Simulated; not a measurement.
Cl3GaH3N

```csv
atom,x (Å),y (Å),z (Å)
Ga,0.0177,-0.1067,0.2865
Cl,-0.1346,0.8521,2.2409
Cl,1.9259,0.0700,-0.7532
Cl,-1.7842,-0.1314,-0.9423
N,0.0844,-2.1188,0.8822
H,-0.6950,-2.6431,0.4574
H,0.9721,-2.5575,0.5951
H,0.0025,-2.1808,1.9080
```

Computed with RKS PBE/def2-SVP.

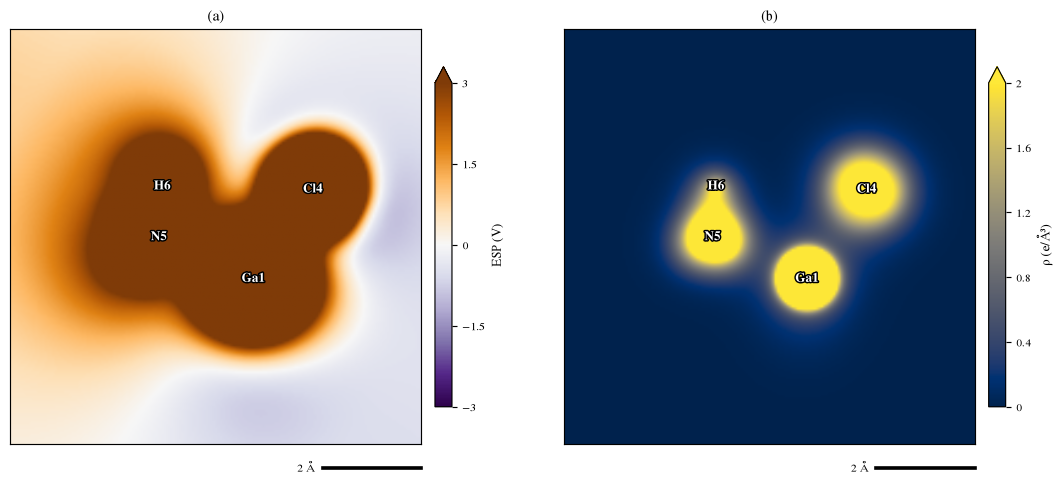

Figure 1. (a) molecular electrostatic potential; (b) electron density on the plane of atoms Ga1, N5 and H6.

**Interpret the plot.**

The section cuts through Ga, Cl, N and H sites.
Ga–N (2.10 Å): the density is about 0.52 e/Å³ at the midpoint.
Ga–Cl (2.18 Å): ρ is about 0.64 e/Å³ halfway.
N–H (1.03 Å): ρ at the midpoint is about 2.8 e/Å³.
In this plane, outside the dense part of the molecule, the potential is most negative (−0.9 V) near Cl4.

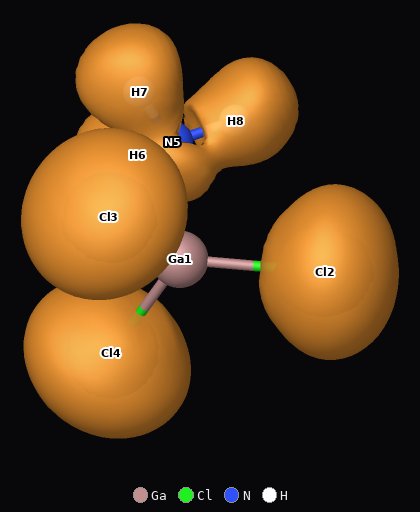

Figure 2. Isosurface of the ELF at 0.75 (orange), seen at an oblique angle. Core shells and regions of very low density are left out.

**Identify the bonds, lone pairs and shells in this picture.**

The surface consists of three regions wrapped around Cl (the valence shell of each) and one joined region spread over several atoms (H, N), in which their bonds and any lone pairs are merged.


Ga–N (2.10 Å): the ELF peaks at about 0.95 in the valence shell of N, 0.7 Å from its nucleus, and is about 0.35 at the midpoint. Ga–Cl (2.18 Å): the ELF peaks at about 0.85 in the valence shell of Cl, 0.8 Å from its nucleus, and is about 0.55 at the midpoint.

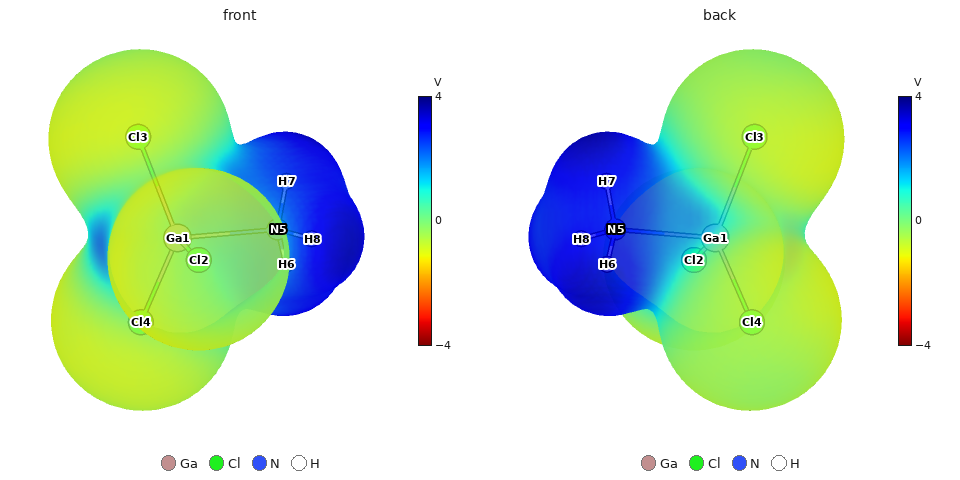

Figure 3. The molecular electrostatic potential painted on the density surface at 0.004 e/bohr³, seen from the front and from behind; red is negative and blue positive.

**Which sites attract a positive test charge, and which a negative one?**

A positive charge is drawn to the negative regions and a negative charge to the positive ones. The most negative region (about −1.0 V, or −23 kcal/mol for a unit charge) lies over Cl2, Cl3 and Cl4, the most positive (about +3.6 V, or +83 kcal/mol for a unit charge) over H6, H7 and H8.

Timing: the PBE/def2-SVP relaxation behind this (8 atoms in its input) took 20 s of wall time on 4 threads of Arm Neoverse V2, with a peak memory of 0.18 GiB. The command was `dft run input.yaml --threads 4 --pin off --max-ram 5120MiB --backend cpu --events-out ev --progress --plain --runs-dir out`. The host was shared, and the program was a development build.
